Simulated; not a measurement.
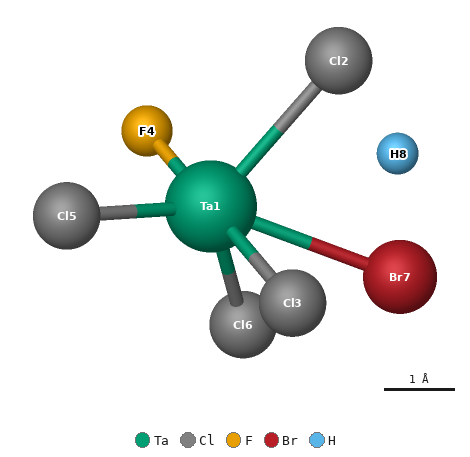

Fig. 1: The starting structure (ball-and-stick view, seen at a tilt; atoms are numbered from 1 in the order of the input). Sticks mark near contacts. Bond lengths as drawn: Br–Ta 2.95 Å, Cl–Ta 2.47 to 2.82 Å and F–Ta 1.93 Å.

Geometry relaxation, with input and output: TaHBrCl4F (part 1 of 2)

TaHBrCl4F, computed with RKS PBE/def2-SVP.

The input holds or restrains some coordinates. It belongs to a series of runs on one base structure; here: pulled along the bonds that form and break, towards end A. Figures and captions count atoms from 1; the log counts them from 0 in places.

## Input
```yaml
crystal:
  periodic: [false, false, false]
  atoms:
    - { symbol: Ta, position_ang: [0.0, 0.0, 0.0] }
    - { symbol: Cl, position_ang: [2.82, 0.0, 0.0] }
    - { symbol: Cl, position_ang: [0.0, 0.0, 2.47] }
    - { symbol: F, position_ang: [0.0, 0.0, -1.93] }
    - { symbol: Cl, position_ang: [-1.235, 2.139, 0.0] }
    - { symbol: Cl, position_ang: [-1.235, -2.139, 0.0] }
    - { symbol: Br, position_ang: [0.9302, -2.3695, 1.4909] }
    - { symbol: H, position_ang: [2.3056, -1.3257, 0.8342] }
basis:
  gaussian: { orbitals: def2-SVP }
hamiltonian:
  xc: pbe
relax:
  f_tol: 0.15
  max_steps: 25
  restrain:
    - { distance: [0, 6], at: 3.85, k: 30.0 }
    - { distance: [7, 1], at: 2.57, k: 30.0 }
    - { distance: [0, 1], at: 2.47, k: 30.0 }
    - { distance: [7, 6], at: 1.55, k: 30.0 }
output:
  orbitals: {}
```

Hardware: 4 threads of Arm Neoverse V2, 24 GiB of memory available, shared host.

Command:
```bash
dft run input.yaml --threads 4 --pin off --max-ram 5120MiB --backend cpu --events-out ev --progress --plain --runs-dir out
```

## Output
```
The last accepted step is kept in [file] (removed where the run ends without a failure and the disk answers)
Engine: dft, aarch64-unknown-linux-gnu
Functional definition: PBE
  parameter kappa = 0.804
  parameter beta = 0.06672455060314922
  exchange = pbe_x(kappa = kappa, mu = beta*pi^2/3)
  correlation = pbe_c(beta = beta)
1635 factors; their error is unknown
mean field evaluation 1: about -124361.4540 eV, gradient 5.1e1 eV
mean field evaluation 2: about -124092.8319 eV, gradient 3.0e2 eV
mean field evaluation 4: about -124326.2039 eV, gradient 1.2e2 eV
mean field evaluation 8: about -124368.0277 eV, gradient 2.9e0 eV
mean field evaluation 16: about -124367.9254 eV, gradient 2.5e-2 eV
mean field evaluation 32: about -124346.9185 eV, gradient 4.7e1 eV
mean field -124367.92543698 eV, -4570.4369602014 hartree, gradient 3.3e-5 eV, S^2 0.000000; 1 other end points of the search recorded, 0 dependent functions left out
the calculation of the forces begins
reference -124367.92549720 eV, -4570.4369624145 hartree; 63, 63 occupied and 92, 92 virtual orbitals, 1635 factors
relax step   1: F+E_penalty+E_count = -124367.92543698 eV  Δ(F+E_penalty+E_count) = +0.000e0 eV  max|allowed force component| = 3.997e0 eV/Å  E_restraint = 28.04674308 eV  max|allowed force component, restraints' pulls added| = 2.750e1 eV/Å  Δτ_max = 0.0000 Å  (91 SCF iters, accepted)
  distance Ta 0 - Br 6 = 2.9500 Å
  distance H 7 - Cl 1 = 1.6486 Å
  distance Ta 0 - Cl 1 = 2.8200 Å
  distance H 7 - Br 6 = 1.8473 Å
these checks for a lower state are left out or cut short: starts, cluster_reference, orbital_swaps, neighbouring_geometries, increment
1635 factors; their error is unknown
mean field -124368.54403861 eV, -4570.4596933921 hartree, gradient 1.7e-5 eV, S^2 0.000000; 0 other end points of the search recorded, 0 dependent functions left out
[... from here on the field's lines of each further geometry are left out, up to the last ...]
relax step   2: F+E_penalty+E_count = -124368.54403861 eV  Δ(F+E_penalty+E_count) = -6.186e-1 eV  max|allowed force component| = 3.503e0 eV/Å  E_restraint = 12.50921301 eV  max|allowed force component, restraints' pulls added| = 1.871e1 eV/Å  Δτ_max = 0.1933 Å  (44 SCF iters, accepted)
relax step   3: F+E_penalty+E_count = -124369.27671827 eV  Δ(F+E_penalty+E_count) = -7.327e-1 eV  max|allowed force component| = 3.079e0 eV/Å  E_restraint = 3.59674038 eV  max|allowed force component, restraints' pulls added| = 8.593e0 eV/Å  Δτ_max = 0.1931 Å  (46 SCF iters, accepted)
relax step   4: F+E_penalty+E_count = -124370.28850520 eV  Δ(F+E_penalty+E_count) = -1.012e0 eV  max|allowed force component| = 2.808e0 eV/Å  E_restraint = 0.36757792 eV  max|allowed force component, restraints' pulls added| = 3.970e0 eV/Å  Δτ_max = 0.1948 Å  (40 SCF iters, accepted)
relax step   5: F+E_penalty+E_count = -124371.24694463 eV  Δ(F+E_penalty+E_count) = -9.584e-1 eV  max|allowed force component| = 1.290e0 eV/Å  E_restraint = 0.04308510 eV  max|allowed force component, restraints' pulls added| = 6.038e-1 eV/Å  Δτ_max = 0.1947 Å  (42 SCF iters, accepted)
relax step   6: F+E_penalty+E_count = -124371.40297494 eV  Δ(F+E_penalty+E_count) = -1.560e-1 eV  max|allowed force component| = 1.137e0 eV/Å  E_restraint = 0.04509729 eV  max|allowed force component, restraints' pulls added| = 2.485e-1 eV/Å  Δτ_max = 0.1991 Å  (35 SCF iters, accepted)
relax step   7: F+E_penalty+E_count = -124371.47219700 eV  Δ(F+E_penalty+E_count) = -6.922e-2 eV  max|allowed force component| = 1.034e0 eV/Å  E_restraint = 0.04261773 eV  max|allowed force component, restraints' pulls added| = 1.941e-1 eV/Å  Δτ_max = 0.1992 Å  (36 SCF iters, accepted)
relax step   8: F+E_penalty+E_count = -124371.50484443 eV  Δ(F+E_penalty+E_count) = -3.265e-2 eV  max|allowed force component| = 1.148e0 eV/Å  E_restraint = 0.05993194 eV  max|allowed force component, restraints' pulls added| = 1.153e0 eV/Å  Δτ_max = 0.1971 Å  (36 SCF iters, accepted)
relax step   9: F+E_penalty+E_count = -124371.50544193 eV  Δ(F+E_penalty+E_count) = -5.975e-4 eV  max|allowed force component| = 1.145e0 eV/Å  E_restraint = 0.03035458 eV  max|allowed force component, restraints' pulls added| = 4.666e-1 eV/Å  Δτ_max = 0.0809 Å  (32 SCF iters, accepted)
relax step  10: F+E_penalty+E_count = -124371.54518502 eV  Δ(F+E_penalty+E_count) = -3.974e-2 eV  max|allowed force component| = 1.033e0 eV/Å  E_restraint = 0.04152059 eV  max|allowed force component, restraints' pulls added| = 1.079e-1 eV/Å  Δτ_max = 0.1323 Å  (37 SCF iters, accepted)
relax step  11: F+E_penalty+E_count = -124371.55043943 eV  Δ(F+E_penalty+E_count) = -5.254e-3 eV  max|allowed force component| = 1.131e0 eV/Å  E_restraint = 0.03548263 eV  max|allowed force component, restraints' pulls added| = 3.923e-1 eV/Å  Δτ_max = 0.1897 Å  (37 SCF iters, accepted)
relax step  12: F+E_penalty+E_count = -124371.55535926 eV  Δ(F+E_penalty+E_count) = -4.920e-3 eV  max|allowed force component| = 1.159e0 eV/Å  E_restraint = 0.03387637 eV  max|allowed force component, restraints' pulls added| = 3.283e-1 eV/Å  Δτ_max = 0.0701 Å  (32 SCF iters, accepted)
relax step  13: F+E_penalty+E_count = -124371.57399041 eV  Δ(F+E_penalty+E_count) = -1.863e-2 eV  max|allowed force component| = 1.117e0 eV/Å  E_restraint = 0.03889416 eV  max|allowed force component, restraints' pulls added| = 9.073e-2 eV/Å  Δτ_max = 0.2000 Å  (38 SCF iters, accepted)
relax step  14: F+E_penalty+E_count = -124371.57493676 eV  Δ(F+E_penalty+E_count) = -9.463e-4 eV  max|allowed force component| = 1.155e0 eV/Å  E_restraint = 0.03384341 eV  max|allowed force component, restraints' pulls added| = 2.693e-1 eV/Å  Δτ_max = 0.1950 Å  (37 SCF iters, accepted)
the calculation of the forces begins
reference -124371.58001168 eV, -4570.5712633444 hartree; 63, 63 occupied and 92, 92 virtual orbitals, 1635 factors
relax step  15: F+E_penalty+E_count = -124371.57994771 eV  Δ(F+E_penalty+E_count) = -5.011e-3 eV  max|allowed force component| = 1.141e0 eV/Å  E_restraint = 0.03579523 eV  max|allowed force component, restraints' pulls added| = 1.321e-1 eV/Å  Δτ_max = 0.0534 Å  (32 SCF iters, accepted)
  distance Ta 0 - Br 6 = 3.8474 Å
  distance H 7 - Cl 1 = 2.5711 Å
  distance Ta 0 - Cl 1 = 2.4442 Å
  distance H 7 - Br 6 = 1.5086 Å
1635 factors; their error is unknown
mean field evaluation 160: about -124369.9132 eV, gradient 2.8e1 eV
```

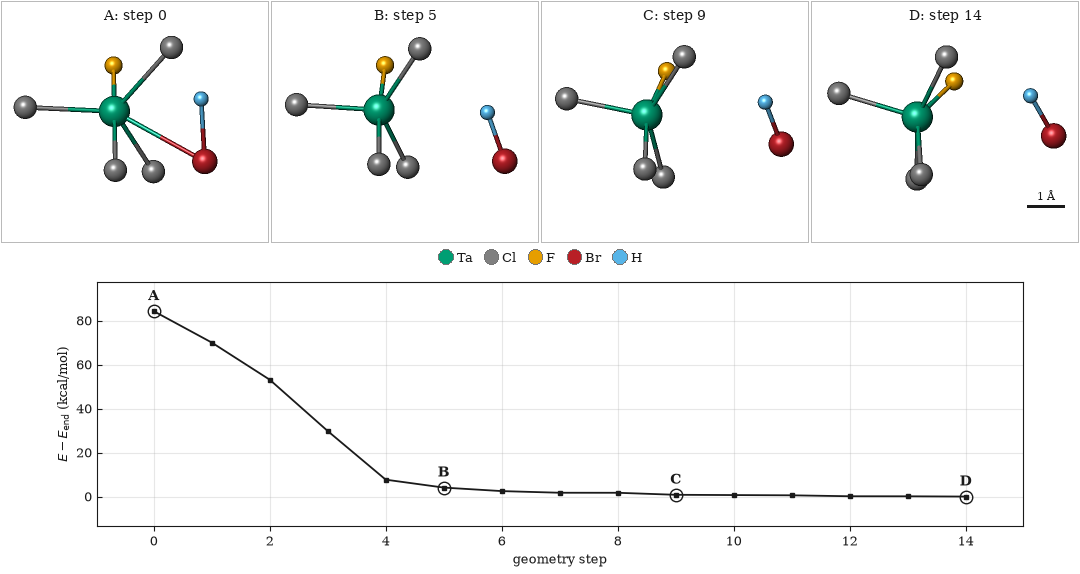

Fig. 2: Frames of the restrained relaxation (ball-and-stick view, seen at a tilt) above the curves, on which the letters mark them (the first geometry is step 0 here and step 1 in the log).

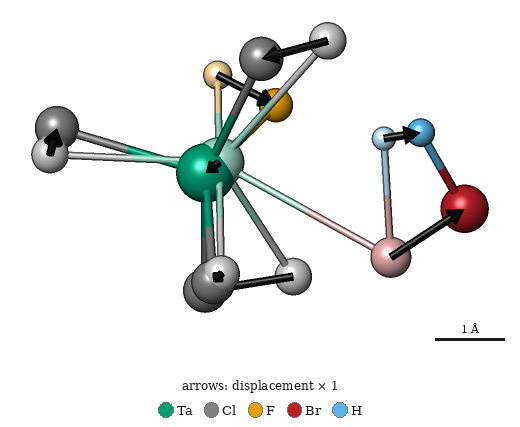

Fig. 3: Start (faint) and end (solid) with the displacements as black arrows, at true length (ball-and-stick view, seen at a tilt). The two geometries are laid on each other by the best rigid fit. After 14 geometry steps the energy has fallen by 84.3 kcal/mol. Largest force component: 4 eV/Å at the start, 1.1 eV/Å at the end. The largest move after the best rigid fit is that of Cl6, 1.30 Å. Largest moves by element: Cl 1.30 Å, Br 1.29 Å, F 0.99 Å, H 0.55 Å, Ta 0.26 Å. Among the contacts that change: Ta1–Br7 2.950 → 3.847 Å, Ta1–Cl2 2.820 → 2.444 Å, Br7–H8 1.847 → 1.509 Å, Ta1–Cl5 2.470 → 2.268 Å. Bonds break: Ta1–Br7 (2.95 → 3.85 Å). Among the angles that change: Cl2–Ta1–Cl6 120.0° → 160.8°, Cl3–Ta1–F4 180.0° → 144.2°, Cl2–Ta1–Cl5 120.0° → 99.4°. (Atoms are counted from 1 in the order of the input.)

```
mean field -124371.57994771 eV, -4570.5712609938 hartree, gradient 1.1e-5 eV, S^2 0.000000; 1 other end points of the search recorded, 0 dependent functions left out
the calculation of the forces begins
reference -124371.58001168 eV, -4570.5712633444 hartree; 63, 63 occupied and 92, 92 virtual orbitals, 1635 factors
Total energy: -124371.58001168 eV, -4570.5712633444 hartree
Atom 0 at    -0.154395     0.127832     0.111538 Å, force     0.679985    -0.000060     0.046607 eV/Å
Atom 1 at     2.218085     0.696461     0.259512 Å, force    -0.810963    -0.189068    -0.001948 eV/Å
Atom 2 at    -0.228938     0.090913     2.431570 Å, force     0.054008    -0.009772    -0.107837 eV/Å
Atom 3 at     0.374328    -0.840654    -1.416777 Å, force    -0.031364     0.039073     0.094602 eV/Å
Atom 4 at    -0.978903     2.137884    -0.540700 Å, force     0.029155    -0.007434    -0.002296 eV/Å
Atom 5 at    -2.121674    -1.127630     0.052118 Å, force     0.132106     0.075607     0.001241 eV/Å
Atom 6 at     1.836571    -3.022854     1.066568 Å, force     0.625000     1.141207    -0.149077 eV/Å
Atom 7 at     2.640726    -1.757151     0.901270 Å, force    -0.677926    -1.049553     0.118707 eV/Å
Dipole moment:    -0.085382     0.203974     0.009488 e Å
```

## Trajectory as extended XYZ (Å, eV, eV/Å), 15 frames, from step=1 to step=15
```
8
Properties=species:S:1:pos:R:3:forces:R:3 step=1 energy=-124367.92544
Ta    0.0000    0.0000    0.0000   -0.8142  -1.4018   1.3065
Cl    2.8200    0.0000    0.0000   -1.8646  -0.3986   0.2492
Cl    0.0000    0.0000    2.4700   -0.8230   2.5328  -0.8728
F     0.0000    0.0000   -1.9300    0.3663  -0.0252   1.2833
Cl   -1.2350    2.1390    0.0000    1.0698  -1.8446  -0.0100
Cl   -1.2350   -2.1390    0.0000   -1.5460   2.4267  -1.6625
Br    0.9302   -2.3695    1.4909    3.9967  -1.0549  -0.5864
H     2.3056   -1.3257    0.8342   -0.3850  -0.2344   0.2927
8
Properties=species:S:1:pos:R:3:forces:R:3 step=2 energy=-124368.54404
Ta    0.0183    0.1183   -0.0595   -0.0994  -2.0660   2.8896
Cl    2.7648    0.1189   -0.0748   -2.2904   0.0055   0.0405
Cl   -0.0071    0.0241    2.4570   -0.4622   1.6282  -1.6951
F     0.0039    0.0011   -1.9325    0.2136   0.0377   0.0596
Cl   -1.2274    2.1267   -0.0005    0.7944  -1.1685  -0.2260
Cl   -1.2436   -2.1095   -0.0144   -0.5264   2.7651  -1.2200
Br    1.0493   -2.5037    1.5627    3.5029  -0.0989  -0.6372
H     2.2277   -1.4710    0.9271   -1.1324  -1.1032   0.7888
```

Timing: the PBE/def2-SVP relaxation behind this (8 atoms in its input) needed 51 s of wall time on 4 threads of Arm Neoverse V2. The machine was shared, so the time is rough. The program was a development build.
